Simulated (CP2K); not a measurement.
# CH6AlClOSi (SMILES O[SiH2][CH]([AlH2])Cl): PM3

Aim: the energy change on altering one bond length of CH6AlClOSi at PM3, from 2 runs. 

The results are computed with CP2K 2026.2.

## Step 1: Starting point

CH6AlClOSi: 11 atoms, total charge 0, spin state singlet. SMILES: `O[SiH2][CH]([AlH2])Cl`. Geometry: a rough force-field guess. This is one conformer, not always the lowest.

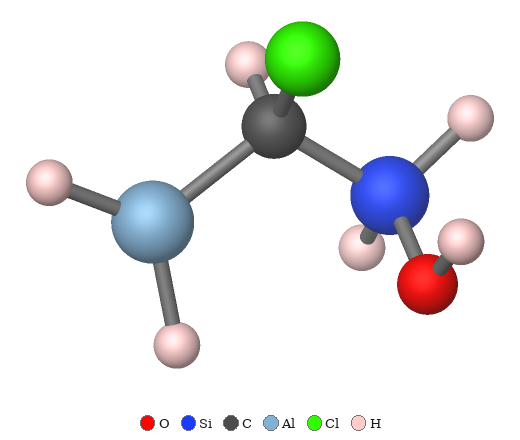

The structure, seen from a chosen angle (oxygen red, silicon blue, carbon dark grey, aluminium light blue, chlorine green, hydrogen pink).

## Step 2: Energy and gradient at PM3

Contents of qs.inp:

```
&GLOBAL
  PROJECT qs
  RUN_TYPE ENERGY_FORCE
  PRINT_LEVEL MEDIUM
&END GLOBAL

&FORCE_EVAL
  METHOD QS
  &DFT
    CHARGE 0
    MULTIPLICITY 1
    &QS
      METHOD PM3
      EPS_DEFAULT 1.0E-10
      &SE
        &COULOMB
          CUTOFF [angstrom] 50
          RC_RANGE [angstrom] 0
        &END COULOMB
        &EXCHANGE
          CUTOFF [angstrom] 50
          RC_RANGE [angstrom] 0
        &END EXCHANGE
      &END SE
    &END QS
    &POISSON
      PERIODIC NONE
      POISSON_SOLVER ANALYTIC
    &END POISSON
    &SCF
      SCF_GUESS ATOMIC
      EPS_SCF 1.0E-06
      MAX_SCF 30
      &OT ON
        MINIMIZER DIIS
        PRECONDITIONER FULL_SINGLE_INVERSE
      &END OT
      &OUTER_SCF
        EPS_SCF 1.0E-06
        MAX_SCF 8
      &END OUTER_SCF
    &END SCF
    &PRINT
      &MOMENTS
        PERIODIC F
        REFERENCE COM
        MAX_MOMENT 1
      &END MOMENTS
      &MO_CUBES
        NLUMO 5
        NHOMO -1
        WRITE_CUBE F
      &END MO_CUBES
      &HIRSHFELD OFF
      &END HIRSHFELD
    &END PRINT
  &END DFT
  &SUBSYS
    &CELL
      ABC [angstrom] 16.9 16.1 16.5
      PERIODIC NONE
    &END CELL
    &COORD
      O     -2.036100    -0.347600    -0.168600
      Si    -0.786200    -0.539700     0.913600
      C      0.667500     0.468200     0.362100
      Al     1.350500    -0.084300    -1.450600
      Cl     0.283100     2.187500     0.341000
      H     -2.403500     0.632900    -0.000400
      H     -0.394200    -1.959700     0.947100
      H     -1.153400    -0.099700     2.256300
      H      1.537500     0.315700     1.130800
      H      2.532100     0.613300    -2.114700
      H      0.468200    -1.243600    -2.196100
    &END COORD
    &TOPOLOGY
      &CENTER_COORDINATES
      &END CENTER_COORDINATES
    &END TOPOLOGY
  &END SUBSYS
  &PRINT
    &FORCES ON
    &END FORCES
  &END PRINT
&END FORCE_EVAL
```

On the command line:

```console
$ OMP_NUM_THREADS=1 cp2k.psmp -i qs.inp -o qs.out
```

The program printed:

```text
CP2K| version string:                                       CP2K version 2026.2
[...]
 GLOBAL| Method name                                                        CP2K
[...]
 GLOBAL| Run type                                                   ENERGY_FORCE
[...]
                             - Atoms:                                         11
[...]
                             - Spherical basis functions:                     26
[...]
 Number of electrons:                                                         30
[...]
     1 OT DIIS     0.80E-01    0.0     0.34415577       -29.9027931035 -2.99E+01
[...]
    21 OT DIIS     0.80E-01    0.0     0.00000099       -34.5926398218 -1.42E-10
  *** SCF run converged in    21 steps ***
  Core-core repulsion energy [eV]:                           1830.79658115069151
  Core Hamiltonian energy [eV]:                             -1438.06853977425067
  Two-electron integral energy [eV]:                        -2668.08328436033298
  Electronic energy [eV]:                                   -2772.11018195441693
  Total energy [eV]:                                         -941.31360080372565
  Atomic reference energy [eV]:                               941.81369898782918
  Heat of formation [kcal/mol]:                                11.53253900888543
[...]
 SE_DIPOLE| Moment [Debye]         -0.89849169       0.19667320      -0.97094460
 SE_DIPOLE| Derivative [a.u.]       0.00000000       0.00000000       0.00000000
 *** WARNING in qs_scf_post_se.F:140 :: Printing of MO cube files not ***
 *** implemented for Semi-Empirical method.                           ***
 ENERGY| Total FORCE_EVAL ( QS ) energy [hartree]            -34.592639821911987
 FORCES| Atomic forces [hartree/bohr]
 FORCES|   Atom     x               y               z               |f|
 FORCES|      1 -5.38645391E-02  8.36224015E-02  3.07694171E-03   9.95166428E-02
 FORCES|      2  2.13503526E-02  2.20060972E-03  3.39311884E-03   2.17300137E-02
 FORCES|      3  3.88153066E-02 -7.11669422E-03  7.45203962E-03   4.01597841E-02
 FORCES|      4 -2.47924284E-02  1.10703360E-03  1.80106415E-02   3.06638751E-02
 FORCES|      5  2.14668278E-03 -1.63689216E-02 -9.30377566E-03   1.89502001E-02
 FORCES|      6  2.29333695E-02 -7.64496641E-02 -1.86839058E-02   8.19730377E-02
 FORCES|      7  2.09668454E-03 -8.43282928E-03  1.56404592E-03   8.82920922E-03
 FORCES|      8 -3.22083333E-03  1.67975555E-03  1.21608162E-02   1.26917610E-02
 FORCES|      9 -2.28369814E-02  3.67189340E-03 -2.55822129E-02   3.44885509E-02
 FORCES|     10  5.55411695E-04 -1.60989324E-03 -1.08996626E-03   2.02194580E-03
 FORCES|     11  1.68169746E-02  1.76963086E-02  9.00225677E-03   2.60194273E-02
 FORCES| Sum     5.55111512E-17  3.67761377E-16  6.41847686E-16
 FORCES| Total atomic force                                       7.41820983E-16
[...]
```

Run time: 0.68 s. Hardware: 1 thread of Arm Neoverse V1, shared host.

## Step 3: The distorted shape, same level

Contents of job.inp:

```
&FORCE_EVAL
    METHOD QUICKSTEP
    &DFT
        &QS
            METHOD PM3
            EPS_DEFAULT 1.0E-10
            &SE
                &COULOMB
                    CUTOFF [angstrom] 50
                    RC_RANGE [angstrom] 0
                &END COULOMB
                &EXCHANGE
                    CUTOFF [angstrom] 50
                    RC_RANGE [angstrom] 0
                &END EXCHANGE
            &END SE
        &END QS
        &POISSON
            PERIODIC NONE
            POISSON_SOLVER ANALYTIC
        &END POISSON
        ! self-consistent field
        &SCF
            SCF_GUESS ATOMIC
            EPS_SCF 1.0E-06
            MAX_SCF 30
            &OT
                MINIMIZER DIIS
                PRECONDITIONER FULL_SINGLE_INVERSE
            &END OT
            &OUTER_SCF
                EPS_SCF 1.0E-06
                MAX_SCF 8
            &END OUTER_SCF
        &END SCF
        ! extra output
        &PRINT
            &MOMENTS
                PERIODIC F
                REFERENCE COM
                MAX_MOMENT 1
            &END MOMENTS
            &MO_CUBES
                NLUMO 5
                NHOMO -1
                WRITE_CUBE F
            &END MO_CUBES
            &HIRSHFELD OFF
            &END HIRSHFELD
        &END PRINT
    &END DFT
    &SUBSYS
        &CELL
            ABC 16.9 16.1 16.9
            PERIODIC NONE
        &END CELL
        &COORD
            O     -1.907568    -0.501615    -0.638589
            Si    -0.657668    -0.693715     0.443611
            C      0.796032     0.314185    -0.107889
            Al     1.479032    -0.238315    -1.920589
            Cl     0.411632     2.033485    -0.128989
            H     -2.274968     0.478885    -0.470389
            H     -0.265668    -2.113715     0.477111
            H     -1.153400    -0.099700     2.256300
            H      1.666032     0.161685     0.660811
            H      2.660632     0.459285    -2.584689
            H      0.596732    -1.397615    -2.666089
        &END COORD
        &TOPOLOGY
            &CENTER_COORDINATES
            &END CENTER_COORDINATES
        &END TOPOLOGY
    &END SUBSYS
    ! extra output
    &PRINT
        &FORCES ON
        &END FORCES
    &END PRINT
&END FORCE_EVAL

&GLOBAL
    PROJECT_NAME job
    RUN_TYPE ENERGY_FORCE
    PRINT_LEVEL MEDIUM
&END GLOBAL
```

On the command line:

```console
$ OMP_NUM_THREADS=1 cp2k.psmp -i job.inp > job.out 2>&1
```

The program printed:

```text
CP2K| version string:                                       CP2K version 2026.2
[...]
 GLOBAL| Method name                                                        CP2K
[...]
 GLOBAL| Run type                                                   ENERGY_FORCE
[...]
                             - Atoms:                                         11
[...]
                             - Spherical basis functions:                     26
[...]
 Number of electrons:                                                         30
[...]
     1 OT DIIS     0.80E-01    0.0     0.34293051       -29.9079584968 -2.99E+01
[...]
    22 OT DIIS     0.80E-01    0.0     0.00000075       -34.5503342601 -1.05E-10
  *** SCF run converged in    22 steps ***
  Core-core repulsion energy [eV]:                           1815.74917214562538
  Core Hamiltonian energy [eV]:                             -1436.96321939125801
  Two-electron integral energy [eV]:                        -2637.89672135870569
  Electronic energy [eV]:                                   -2755.91158007061085
  Total energy [eV]:                                         -940.16240792498525
  Atomic reference energy [eV]:                               941.81369898782918
  Heat of formation [kcal/mol]:                                38.07967955614448
[...]
 SE_DIPOLE| Moment [Debye]         -0.97620178       0.19217522      -0.60997241
 SE_DIPOLE| Derivative [a.u.]       0.00000000       0.00000000       0.00000000
 *** WARNING in qs_scf_post_se.F:140 :: Printing of MO cube files not ***
 *** implemented for Semi-Empirical method.                           ***
 ENERGY| Total FORCE_EVAL ( QS ) energy [hartree]            -34.550334260176946
 FORCES| Atomic forces [hartree/bohr]
 FORCES|   Atom     x               y               z               |f|
 FORCES|      1 -5.08930885E-02  8.43019524E-02  1.00593455E-02   9.89854336E-02
 FORCES|      2  1.59462431E-03  2.44967256E-02  6.95169174E-02   7.37240408E-02
 FORCES|      3  3.61330865E-02 -6.99297218E-03  1.06414067E-02   3.83111098E-02
 FORCES|      4 -2.48503510E-02  9.81383990E-04  1.81352432E-02   3.07797028E-02
 FORCES|      5  2.24699881E-03 -1.65264661E-02 -9.40180218E-03   1.91459387E-02
 FORCES|      6  2.26301515E-02 -7.62475604E-02 -1.89485070E-02   8.17609940E-02
 FORCES|      7  1.21063693E-03 -7.20551290E-03  3.76217861E-03   8.21821427E-03
 FORCES|      8  1.73082717E-02 -2.25587305E-02 -6.60678325E-02   7.19265673E-02
 FORCES|      9 -2.26991521E-02  3.65153169E-03 -2.56420658E-02   3.44398131E-02
 FORCES|     10  5.42004551E-04 -1.59553173E-03 -1.08746102E-03   2.00550789E-03
 FORCES|     11  1.67768174E-02  1.76951801E-02  9.03257693E-03   2.60032392E-02
 FORCES| Sum    -5.27355937E-16  4.23272528E-16 -3.60822483E-16
 FORCES| Total atomic force                                       7.66457293E-16
[...]
```

It took 0.7 s on 1 thread of Arm Neoverse V1, shared host.

## Step 4: What came out

At PM3:

| quantity | value |
| --- | --- |
| first shape: total energy | -34.59264 Eh |
| first shape: dipole moment | 1.34 D |
| first shape: heat of formation at this unrelaxed shape | 11.5 kcal/mol |
| first shape: largest force on an atom | 5.117 eV/Å |
| distorted shape: total energy | -34.55033 Eh |
| distorted shape: dipole moment | 1.17 D |
| distorted shape: heat of formation at this unrelaxed shape | 38.1 kcal/mol |
| distorted shape: largest force on an atom | 5.090 eV/Å |
| energy change with the Si2–H8 bond stretched from 1.460 to 1.971 Å | 1.151 eV |

What this shows: With the Si2–H8 bond stretched from 1.460 to 1.971 Å the energy rises by 1.15 eV (27 kcal/mol). The first shape isn't relaxed at this level, so the change isn't measured from a minimum. The largest force (first shape) is 5.12 eV/Å: the shape isn't a stationary point for this species at this level.
